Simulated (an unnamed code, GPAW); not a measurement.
## BaS (001), 8 units in an electric field

How does BaS (001), 8 units screen a perpendicular field?

Program: GPAW 26.7.0 and the unnamed code. Level of theory: unnamed-code plane waves; layer without images along its normal, relaxation of atoms and in-plane cell; PAW set soft_1, in the first sound run; inputs show where later runs differ. Results are calculated unless marked as measured.

**1. Starting point**

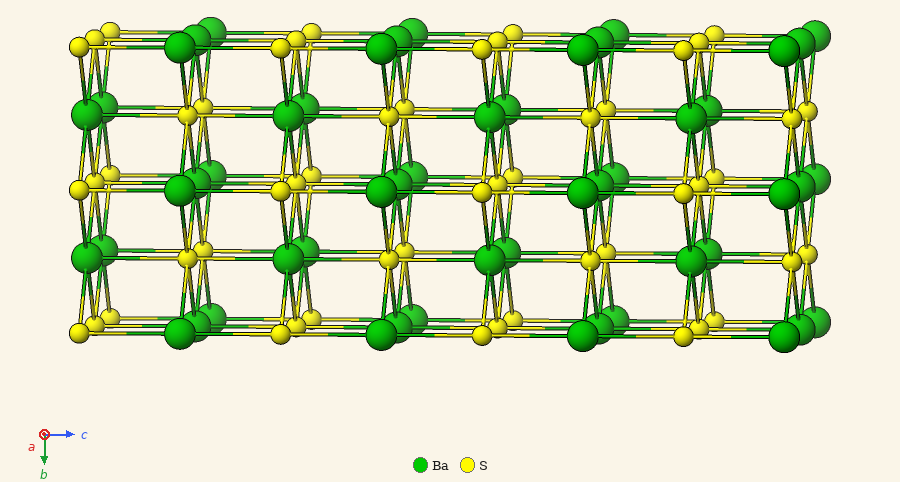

Start, viewed from the side, with the c axis across the page; barium green, sulfur yellow. 2×2×1 cells are drawn. Some periodic images of atoms are drawn too.

The cell holds 16 atoms: 8 Ba and 8 S. Its edges and angles: a = 4.518 Å, b = 4.518 Å, c = 40.365 Å, α = 90.0°, β = 90.0°, γ = 90.0°. It derives from BaS (rocksalt BaS). Vacuum lies along c.

**2. Relaxation**

Forces are removed first; all later runs use this geometry.

File input.yaml:

```yaml
crystal:
  lattice:
    - [4.51841233, 0.0, 0.0]
    - [0.0, 4.51841233, 0.0]
    - [0.0, 0.0, 40.365]
  atoms:
    - { symbol: Ba, position: [0.5, 0.5, 0.2229654404] }
    - { symbol: S, position: [0.0, 0.0, 0.2229654404] }
    - { symbol: Ba, position: [0.0, 0.0, 0.3021181717] }
    - { symbol: S, position: [0.5, 0.5, 0.3021181717] }
    - { symbol: Ba, position: [0.5, 0.5, 0.381270903] }
    - { symbol: S, position: [0.0, 0.0, 0.381270903] }
    - { symbol: Ba, position: [0.0, 0.0, 0.4604236343] }
    - { symbol: S, position: [0.5, 0.5, 0.4604236343] }
    - { symbol: Ba, position: [0.5, 0.5, 0.5395763657] }
    - { symbol: S, position: [0.0, 0.0, 0.5395763657] }
    - { symbol: Ba, position: [0.0, 0.0, 0.618729097] }
    - { symbol: S, position: [0.5, 0.5, 0.618729097] }
    - { symbol: Ba, position: [0.5, 0.5, 0.6978818283] }
    - { symbol: S, position: [0.0, 0.0, 0.6978818283] }
    - { symbol: Ba, position: [0.0, 0.0, 0.7770345596] }
    - { symbol: S, position: [0.5, 0.5, 0.7770345596] }
  periodic: [true, true, false]
kpoints:
  mp_grid: { grid: [6, 6, 1] }
hamiltonian:
  xc: pbe
  pseudopotentials: { kind: paw, paw: { folder: soft_1 } }
scf:
  occupations: { method: fermi_dirac, width: 0.05 }
relax:
  f_tol: 0.01
  max_steps: 90
  cell: {}
```

Started as:

```sh
> dft run input.yaml --threads 4 --pin off --max-ram 8192MiB --backend cpu --events-out ev --progress --plain --runs-dir out
```

Numbers of over 12 decimals in the logs are rounded to 6 here.

What it wrote:

```text
Warning: crystal.periodic: the lattice vector that does not repeat stood 0.000° off the slab's normal, 40.365 Å along it as the deck builds it. The run solves the slab on a vector along the normal, 68.530 Å long, with every atom where it was (on the deck's vector they left 18.00 Å outside them, and the widest stretch free of ions among them is 3.20 Å). A fractional position that the run reports is one of the run's ce [...]
crystal.periodic: the lattice vector that does not repeat stood 0.000° off the slab's normal, 40.365 Å along it as the deck builds it. The run solves the slab on a vector along the normal, 68.530 Å long, with every atom where it was (on the deck's vector they left 18.00 Å outside them, and the widest stretch free of ions among them is 3.20 Å). A fractional position that the run reports is one of the run's cell, which [...]
Engine: dft, x86_64-unknown-linux-gnu
Pseudopotentials: kind: paw
Pseudopotential: Ba, paw, valence charge 10, recommended cutoff 420 eV (normal), soft_1/Ba.paw
Pseudopotential: S, paw, valence charge 6, recommended cutoff 420 eV (normal), soft_1/S.paw
Functional definition: PBE
  parameter kappa = 0.804
  parameter beta = 0.066725
  exchange = pbe_x(kappa = kappa, mu = beta*pi^2/3)
  correlation = pbe_c(beta = beta)
Crystal: 16 atoms, lattice volume = 1399.112 Å³
Basis set: ecut = 420 eV, 27413 PW (Γ), exchange–correlation on 64×64×960 points (8 copies of the dense FFT grid, shifted against one another)
Bands: 80, of which v1, the nominal top of the filled ones, is band 64 counted from 1 (63 counted from 0)
Symmetry: 16 space group operations
Space group: P4/nmm (ITA 129), of the structure as read, at distance tolerance 1.1e-4 Å
k-points: 10 of 36
Non-local potential: Ba, projectors of the file, l = 0: 3, l = 1: 2, l = 2: 2, l = 3: 2
Non-local potential: S, projectors of the file, l = 0: 2, l = 1: 2, l = 2: 1
PAW form: soft (Blöchl's): semilocal exchange-correlation on the pseudo side does not see the compensation charge
PAW one-centre angular grid: Ba, 194 points (default); XC on 64 Gauss nodes
PAW one-centre angular grid: S, 110 points (default); XC on 64 Gauss nodes
Initial density: superposition of atomic densities (neutral atoms: chi_scale 0, normalization atom)
Initial wavefunctions: pseudopotential atomic-orbital guess
Functional: x = pbe(κ = 0.804, μ = 0.219515), c = pbe(β = 0.066725)
SCF iter   1: F=—  HF=-54852.216936 eV  |F-HF|=—  |Δ(HF+E_count)|=         —  Δρ=2.12e-2  dr2=1.78e1  ethr=3.10e-3  ⟨swp⟩=25.6  Hψ=8165  notcnv=0  defer=9
preconditioner: auto → Resta (q_TF=auto, 1.831 Å⁻¹)  ε∞=1.9  [insulator: Δε(μ)=2.925 eV  Ē_g=11.347 eV  σ=0.050 eV  W_gap=1.00  n_scr=138 (ndim 8)  ℏωp=10.5 eV  f_vac=0.591  D(μ)=0.00/eV (n_scr^D=0)  ε∞_Penn≈1.9  vacuum switching on, ρ_ref=9.3e-3 e/Å³]
SCF iter   2: F=—  HF=-54847.257256 eV  |F-HF|=—  |Δ(HF+E_count)|=    4.96e0  Δρ=8.14e-3  dr2=1.10e0  ethr=3.10e-3  ⟨swp⟩=5.6  Hψ=2016  notcnv=0  defer=92
SCF iter   3: F=—  HF=-54847.288239 eV  |F-HF|=—  |Δ(HF+E_count)|=   3.10e-2  Δρ=4.07e-3  dr2=3.18e-1  ethr=8.62e-4  ⟨swp⟩=3.5  Hψ=1069  notcnv=0  defer=93
SCF iter   4: F=—  HF=-54847.398328 eV  |F-HF|=—  |Δ(HF+E_count)|=   1.10e-1  Δρ=8.56e-4  dr2=5.78e-2  ethr=2.48e-4  ⟨swp⟩=7.8  Hψ=1828  notcnv=0  defer=90
SCF iter   5: F=—  HF=-54847.387762 eV  |F-HF|=—  |Δ(HF+E_count)|=   1.06e-2  Δρ=4.45e-4  dr2=2.70e-3  ethr=4.52e-5  ⟨swp⟩=5.5  Hψ=1816  notcnv=0  defer=93
SCF iter   6: F=—  HF=-54847.390058 eV  |F-HF|=—  |Δ(HF+E_count)|=   2.30e-3  Δρ=1.78e-4  dr2=7.86e-4  ethr=2.11e-6  ⟨swp⟩=3.0  Hψ=1634  notcnv=0  defer=86
SCF iter   7: F=—  HF=-54847.389905 eV  |F-HF|=—  |Δ(HF+E_count)|=   1.53e-4  Δρ=6.71e-5  dr2=1.05e-4  ethr=6.14e-7  ⟨swp⟩=3.0  Hψ=1413  notcnv=0  defer=86
SCF iter   8: F=—  HF=-54847.389880 eV  |F-HF|=—  |Δ(HF+E_count)|=   2.56e-5  Δρ=1.40e-5  dr2=7.02e-6  ethr=8.24e-8  ⟨swp⟩=2.7  Hψ=1470  notcnv=0  defer=86
SCF iter   9: F=—  HF=-54847.390304 eV  |F-HF|=—  |Δ(HF+E_count)|=   4.24e-4  Δρ=8.04e-6  dr2=2.12e-6  ethr=5.48e-9  ⟨swp⟩=3.0  Hψ=1598  notcnv=0  defer=86
SCF iter  10: F=—  HF=-54847.390304 eV  |F-HF|=—  |Δ(HF+E_count)|=   1.90e-7  Δρ=2.78e-6  dr2=1.17e-7  ethr=1.65e-9  ⟨swp⟩=2.4  Hψ=1297  notcnv=0  defer=86
SCF iter  11: F=-54847.390304 eV  HF=-54847.390304 eV  |F-HF|=4.51e-9  |Δ(HF+E_count)|=   4.61e-8  Δρ=6.22e-7  dr2=7.06e-9  ethr=7.81e-11  ⟨swp⟩=6.7  Hψ=3437  notcnv=0
SCF 1 converged in 11 iterations: F = -54847.390304 eV  dr2 = 7.06e-9
  greatest PAW one-centre occupation: 0.956 electrons in one spin orbital (limit 2), on the Ba atom at site 12 (counted from 0), in its partial waves of l = 0
relax step   1: F+E_penalty+E_count = -54847.39030381 eV  Δ(F+E_penalty+E_count) = +0.000e0 eV  max|allowed force component| = 1.418e-1 eV/Å  Δτ_max = 0.0000 Å  P = +0.203 N/m  Ω = 1399.112 Å³  fix = [c, alpha, beta]  reactions: c +0.000 N/m  (11 SCF iters, dr2 threshold 1.00e-7 eV, accepted)
Crystal: 16 atoms, lattice volume = 1401.270 Å³
Basis set: ecut = 420 eV, 27453 PW (Γ), exchange–correlation on 64×64×960 points (8 copies of the dense FFT grid, shifted against one another)
Initial density: handed on by an earlier stage of this run
Initial wavefunctions: those handed on with the density
iter 1 solved again at ethr=5.71e-5 eV; its pass at ethr=3.10e-3 eV (dr2=7.31e-2 eV) is discarded
SCF iter   1: F=—  HF=-54847.415976 eV  |F-HF|=—  |Δ(HF+E_count)|=         —  Δρ=1.20e-3  dr2=7.01e-2  ethr=5.71e-5  ⟨swp⟩=5.0  Hψ=4427  notcnv=0
preconditioner: auto → Resta (q_TF=auto, 1.831 Å⁻¹)  ε∞=1.9  [insulator: Δε(μ)=2.159 eV  Ē_g=10.875 eV  σ=0.050 eV  W_gap=1.00  n_scr=146 (ndim 8)  ℏωp=10.5 eV  f_vac=0.610  D(μ)=0.00/eV (n_scr^D=0)  ε∞_Penn≈1.9  vacuum switching on, ρ_ref=8.6e-3 e/Å³]
SCF iter   2: F=—  HF=-54847.404491 eV  |F-HF|=—  |Δ(HF+E_count)|=   1.15e-2  Δρ=5.37e-4  dr2=1.03e-2  ethr=5.48e-5  ⟨swp⟩=5.4  Hψ=1906  notcnv=0  defer=16
SCF iter   3: F=—  HF=-54847.402971 eV  |F-HF|=—  |Δ(HF+E_count)|=   1.52e-3  Δρ=3.50e-4  dr2=2.43e-3  ethr=8.06e-6  ⟨swp⟩=3.2  Hψ=1525  notcnv=0  defer=30
SCF iter   4: F=—  HF=-54847.403135 eV  |F-HF|=—  |Δ(HF+E_count)|=   1.65e-4  Δρ=1.53e-4  dr2=8.36e-4  ethr=1.90e-6  ⟨swp⟩=2.8  Hψ=1367  notcnv=0  defer=30
SCF iter   5: F=—  HF=-54847.403478 eV  |F-HF|=—  |Δ(HF+E_count)|=   3.42e-4  Δρ=4.05e-5  dr2=5.10e-5  ethr=6.53e-7  ⟨swp⟩=3.0  Hψ=1366  notcnv=0  defer=34
SCF iter   6: F=—  HF=-54847.403481 eV  |F-HF|=—  |Δ(HF+E_count)|=   3.91e-6  Δρ=1.07e-5  dr2=2.19e-6  ethr=3.99e-8  ⟨swp⟩=2.9  Hψ=1445  notcnv=0  defer=34
[...]
SCF iter   1: F=—  HF=-54847.404878 eV  |F-HF|=—  |Δ(HF+E_count)|=         —  Δρ=1.71e-4  dr2=2.06e-3  ethr=2.24e-6  ⟨swp⟩=4.2  Hψ=3711  notcnv=0  defer=2
preconditioner: auto → Resta (q_TF=auto, 1.831 Å⁻¹)  ε∞=1.9  [insulator: Δε(μ)=2.065 eV  Ē_g=10.889 eV  σ=0.050 eV  W_gap=1.00  n_scr=146 (ndim 8)  ℏωp=10.5 eV  f_vac=0.610  D(μ)=0.00/eV (n_scr^D=0)  ε∞_Penn≈1.9  vacuum switching on, ρ_ref=8.6e-3 e/Å³]
SCF iter   2: F=—  HF=-54847.404458 eV  |F-HF|=—  |Δ(HF+E_count)|=   4.21e-4  Δρ=1.09e-4  dr2=2.50e-4  ethr=1.61e-6  ⟨swp⟩=3.0  Hψ=1316  notcnv=0
SCF iter   3: F=—  HF=-54847.404432 eV  |F-HF|=—  |Δ(HF+E_count)|=   2.55e-5  Δρ=4.81e-5  dr2=6.29e-5  ethr=1.96e-7  ⟨swp⟩=3.0  Hψ=1451  notcnv=0
SCF iter   4: F=—  HF=-54847.404916 eV  |F-HF|=—  |Δ(HF+E_count)|=   4.84e-4  Δρ=1.40e-5  dr2=9.62e-6  ethr=4.91e-8  ⟨swp⟩=2.5  Hψ=1467  notcnv=0
SCF iter   5: F=—  HF=-54847.404915 eV  |F-HF|=—  |Δ(HF+E_count)|=   9.00e-7  Δρ=5.56e-6  dr2=6.04e-7  ethr=7.51e-9  ⟨swp⟩=3.0  Hψ=1538  notcnv=0
SCF iter   6: F=-54847.404915 eV  HF=-54847.404915 eV  |F-HF|=9.53e-8  |Δ(HF+E_count)|=   2.80e-7  Δρ=1.58e-6  dr2=1.47e-7  ethr=1.92e-10  ⟨swp⟩=6.1  Hψ=3439  notcnv=0
SCF 3 converged in 6 iterations: F = -54847.404915 eV  dr2 = 1.47e-7
relax step   3: F+E_penalty+E_count = -54847.40491517 eV  Δ(F+E_penalty+E_count) = -1.432e-3 eV  max|allowed force component| = 1.172e-2 eV/Å  Δτ_max = 0.0166 Å  P = -0.071 N/m  Ω = 1400.905 Å³  energy of the carried Pulay correction = -7.187e-5 eV  fix = [c, alpha, beta]  reactions: c +0.000 N/m  (6 SCF iters, dr2 threshold 2.46e-7 eV, accepted)
[...]
relax step   4: F+E_penalty+E_count = -54847.40505833 eV  Δ(F+E_penalty+E_count) = -1.432e-4 eV  max|allowed force component| = 1.524e-3 eV/Å  Δτ_max = 0.0051 Å  P = +0.008 N/m  Ω = 1400.318 Å³  energy of the carried Pulay correction = -4.836e-5 eV  fix = [c, alpha, beta]  reactions: c +0.000 N/m  (6 SCF iters, dr2 threshold 8.59e-9 eV, accepted)
Initial wavefunctions: pseudopotential atomic-orbital guess (no wavefunctions were taken with the density)
iter 1 solved again at ethr=1.38e-7 eV; its pass at ethr=3.10e-3 eV (dr2=1.77e-4 eV) is discarded
SCF iter   1: F=—  HF=-54847.404639 eV  |F-HF|=—  |Δ(HF+E_count)|=         —  Δρ=1.17e-6  dr2=1.13e-8  ethr=1.38e-7  ⟨swp⟩=8.0  Hψ=11345  notcnv=0  defer=1
eigensolver tolerance schedule: the retry pair's looser diagonalisation over-reported the residual by 15694.76 of it (diagonalisation noise at 2.32 of the residual, at the tolerance the schedule requests for it); recorded, not acted on — ethr = c·dr2/N_el stays at c = 1.0e-1
preconditioner: auto → Resta (q_TF=auto, 1.831 Å⁻¹)  ε∞=1.9  [insulator: Δε(μ)=2.076 eV  Ē_g=10.886 eV  σ=0.050 eV  W_gap=1.00  n_scr=146 (ndim 8)  ℏωp=10.5 eV  f_vac=0.610  D(μ)=0.00/eV (n_scr^D=0)  ε∞_Penn≈1.9  vacuum switching on, ρ_ref=8.6e-3 e/Å³]
SCF iter   2: F=—  HF=-54847.405111 eV  |F-HF|=—  |Δ(HF+E_count)|=   4.72e-4  Δρ=6.44e-7  dr2=6.22e-9  ethr=8.80e-12  ⟨swp⟩=6.4  Hψ=3466  notcnv=0  defer=1
SCF iter   3: F=—  HF=-54847.405112 eV  |F-HF|=—  |Δ(HF+E_count)|=   1.34e-6  Δρ=4.37e-7  dr2=1.29e-9  ethr=4.86e-12  ⟨swp⟩=2.3  Hψ=1019  notcnv=0  defer=1
SCF iter   4: F=—  HF=-54847.405115 eV  |F-HF|=—  |Δ(HF+E_count)|=   2.88e-6  Δρ=9.78e-8  dr2=3.36e-10  ethr=1.00e-12  ⟨swp⟩=3.2  Hψ=1630  notcnv=0  defer=1
SCF iter   5: F=—  HF=-54847.405115 eV  |F-HF|=—  |Δ(HF+E_count)|=   2.03e-7  Δρ=7.99e-8  dr2=1.46e-10  ethr=1.00e-12  ⟨swp⟩=2.8  Hψ=1094  notcnv=0  defer=1
SCF iter   6: F=—  HF=-54847.405115 eV  |F-HF|=—  |Δ(HF+E_count)|=   1.99e-8  Δρ=5.54e-8  dr2=3.68e-11  ethr=1.00e-12  ⟨swp⟩=1.9  Hψ=967  notcnv=0  defer=1
SCF iter   7: F=-54847.405115 eV  HF=-54847.405115 eV  |F-HF|=1.08e-8  |Δ(HF+E_count)|=   3.31e-8  Δρ=2.20e-8  dr2=5.67e-12  ethr=1.00e-12  ⟨swp⟩=9.2  Hψ=4716  notcnv=0
SCF 5 converged in 7 iterations: F = -54847.405115 eV  dr2 = 5.67e-12
relax step   5: F+E_penalty+E_count = -54847.40511536 eV  Δ(F+E_penalty+E_count) = -5.703e-5 eV  max|allowed force component| = 1.516e-3 eV/Å  Δτ_max = 0.0000 Å  P = +0.008 N/m  Ω = 1400.318 Å³  fix = [c, alpha, beta]  reactions: c +0.000 N/m  stress off target by 7.81e-3 N/m on what of the cell is left free  SCF on the basis re-selected at this cell (its energy is not comparable with the rows above)  (7 SCF iters)
basis re-selected at this cell: Δ(F+E_penalty+E_count) = -5.703e-5 eV, ΔP = -0.000 N/m vs the last step (what re-selecting the basis moved, of the pressure what is left beyond the Pulay correction that the steps carried, after the strain that the cell walked since its last selection, with what the two solves' SCF thresholds leave and, on support functions, any second-order correction that the steps lacked; it is no m [...]
SCF converged after 7 iterations
Free energy (F): -54847.405115 eV
Harris-Foulkes:  -54847.405115 eV  (|F-HF|=1.08e-8)
Internal energy: -54847.405115 eV  (E = F + TS)
E sigma→0 (E₀):  -54847.405115 eV
Fermi energy:    -3.160909 eV
--- Per-component energies (eV) ---
  E_band       = -1712.997000
  E_kinetic    = 2121.531875
  E_local      = -628516.200668  (includes V_loc(G=0)·N_el)
  E_nonlocal   = 1019.405005
  E_hartree    = 312884.266808
  E_xc         = -2302.698785
  E_vxc        = -1693.674093  (∫ρ·V_xc dr)
  E_paw        = -46430.625777  (= ΣΔE_a)
  E_vpaw       = -412.593577  (= ΣTr[D̂ρ^β])
  E_aug_tail   = -0.000017  (compensation charges beyond the density's cutoff)
  E_ewald      = 306376.916443
  E_smearing   = -0.000000  (= −TS)
  E_closure    = 0.000000  (closes the sum)
  Σ components = -54847.405115   (vs F -54847.405115, Δ=0.00e0)
--- Forces (eV/Å), atoms counted from 1 ---
  atom   1  Ba    -0.00000000     0.00000000     0.00036076
  atom   2  S      0.00000000     0.00000000    -0.00098060
  atom   3  Ba     0.00000000     0.00000000     0.00151618
  atom   4  S     -0.00000000     0.00000000    -0.00140151
  atom   5  Ba     0.00000000     0.00000000    -0.00034033
  atom   6  S      0.00000000     0.00000000     0.00124832
  atom   7  Ba     0.00000000     0.00000000    -0.00094700
  atom   8  S      0.00000000     0.00000000    -0.00065176
  atom   9  Ba     0.00000000     0.00000000     0.00094700
  atom  10  S     -0.00000000     0.00000000     0.00065176
  atom  11  Ba     0.00000000     0.00000000     0.00034033
  atom  12  S      0.00000000     0.00000000    -0.00124832
  atom  13  Ba     0.00000000     0.00000000    -0.00151618
  atom  14  S     -0.00000000     0.00000000     0.00140151
  atom  15  Ba    -0.00000000     0.00000000    -0.00036076
  atom  16  S      0.00000000     0.00000000     0.00098060
  max |Σ_I F_I| component: 2.17e-19 eV/Å
--- 2D stress c σ (N/m, compression-positive) ---
        0.007808       0.000000       0.000000
        0.000000       0.007808       0.000000
        0.000000       0.000000       0.000000
  P = ½ c Tr σ = 0.0078 N/m
--- Relaxed structure (4 steps of the walk, 4 accepted, 1 SCFs on fresh bases) ---
  F+E_penalty+E_count = -54847.40511536 eV   max|allowed force component| = 1.516e-3 eV/Å   (the final SCF, on the basis selected at the relaxed cell)
  cell:  # Å, volume = 1400.3180 Å³
    - [4.520360, 0, 0.0]
    - [0, 4.520360, 0.0]
    - [0.0, 0.0, 68.529999993016]
  atoms:
    - { symbol: Ba, position: [0.5, 0.5, 0.130912] }
    - { symbol: S, position: [0, 0, 0.130830] }
    - { symbol: Ba, position: [0, 0, 0.176901] }
    - { symbol: S, position: [0.5, 0.5, 0.176743] }
    - { symbol: Ba, position: [0.5, 0.5, 0.223995] }
    - { symbol: S, position: [0, 0, 0.224087] }
    - { symbol: Ba, position: [0, 0, 0.271016] }
    - { symbol: S, position: [0.5, 0.5, 0.270968] }
    - { symbol: Ba, position: [0.5, 0.5, 0.317996] }
    - { symbol: S, position: [0, 0, 0.318044] }
    - { symbol: Ba, position: [0, 0, 0.365017] }
    - { symbol: S, position: [0.5, 0.5, 0.364925] }
    - { symbol: Ba, position: [0.5, 0.5, 0.412111] }
    - { symbol: S, position: [0, 0, 0.412269] }
    - { symbol: Ba, position: [0, 0, 0.458100] }
    - { symbol: S, position: [0.5, 0.5, 0.458182] }
```

Elapsed: 2.6 min, on 4 threads of Intel Xeon Platinum 8259CL at 2.50GHz (Skylake/Cascade Lake), shared host; peak memory 3.2 GiB.

The steps of the relaxation:

| step | energy less that of the first step (eV) | largest force component (eV/Å) | volume (Å³) |
| --- | --- | --- | --- |
| 1 | 0.0000 | 0.1418 | 1399.11 |
| 2 | -0.0132 | 0.0628 | 1401.27 |
| 3 | -0.0146 | 0.0117 | 1400.90 |
| 4 | -0.0148 | 0.0015 | 1400.32 |
| 5* | -0.0148 | 0.0015 | 1400.32 |

Relaxation steps marked * repeat the geometry before them on a plane-wave basis chosen anew for their cell, so energy and pressure can jump there.

Forces are held to the 16 operations that the run works with; a distortion that breaks them can't arise in this run.

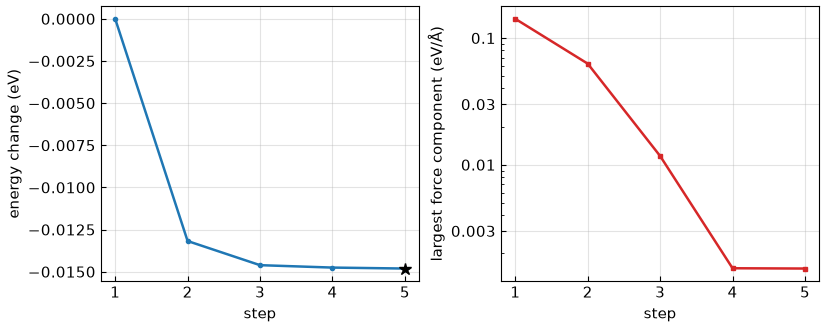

Energy and largest force along the relaxation. Stars mark steps on a basis chosen anew.

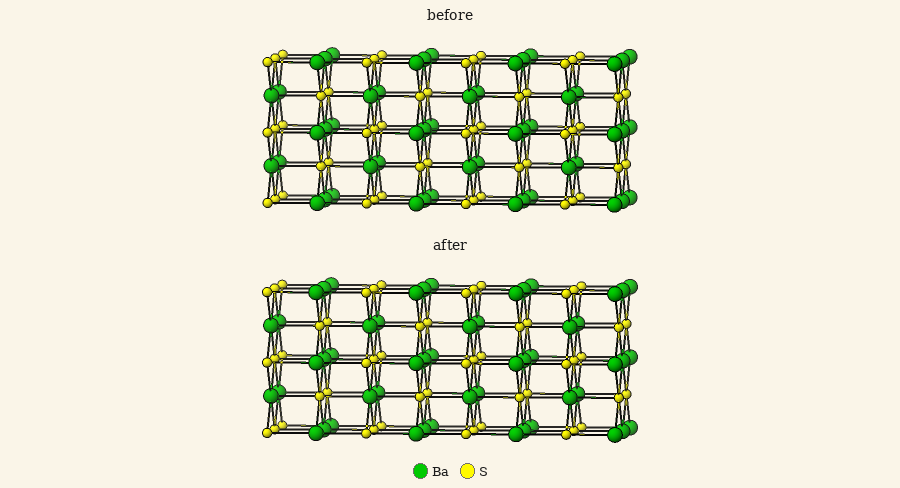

Before and after, at one scale.

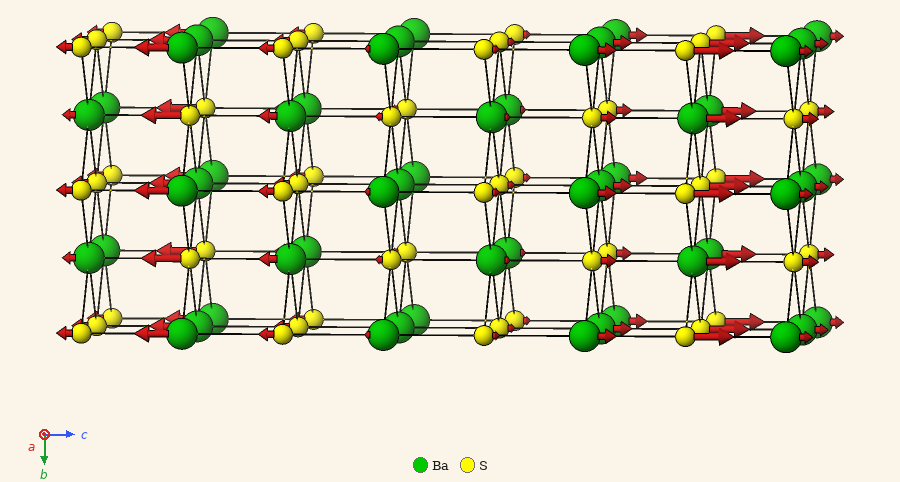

Displacements in the relaxation, exaggerated, measured against the changing cell; the longest in the cell stands for 0.08 Å. 2×2×1 cells are drawn. Some periodic images of atoms are drawn too.

| cell as run | before | after | change |
| --- | --- | --- | --- |
| a (Å) | 4.518 | 4.520 | +0.0 % |
| b (Å) | 4.518 | 4.520 | +0.0 % |

The atoms that moved most (Å, along periodic axes as changes of fractional coordinates times the final cell, across vacuum about the mean position):

| atom | dx | dy | dz | length |
| --- | --- | --- | --- | --- |
| S14 | 0.000 | 0.000 | 0.083 | 0.083 |
| S4 | 0.000 | 0.000 | -0.083 | 0.083 |
| Ba3 | 0.000 | 0.000 | -0.072 | 0.072 |
| Ba13 | 0.000 | 0.000 | 0.072 | 0.072 |
| Ba11 | 0.000 | 0.000 | 0.040 | 0.040 |
| Ba5 | 0.000 | 0.000 | -0.040 | 0.040 |
| S2 | 0.000 | 0.000 | -0.034 | 0.034 |
| S16 | 0.000 | 0.000 | 0.034 | 0.034 |

Numbers from this step:

```yaml
free_energy: -54847.4051 eV
gap_by_band_count: 2.076 eV
symmetry_operations: 16
```

The relaxation lowered the energy of the cell by 0.0148 eV.

(Part 1 of 3 ends here.)

[Logs are printed without paths, hosts, clocks, repeated set-up lines and the standing remarks that a program may print on its own settings, such as how far it seeks lower states.]

[Hosts, paths, dates, database ids (printed as entryN), source tags and the programs' standing remarks are cut or masked in the printed files.]
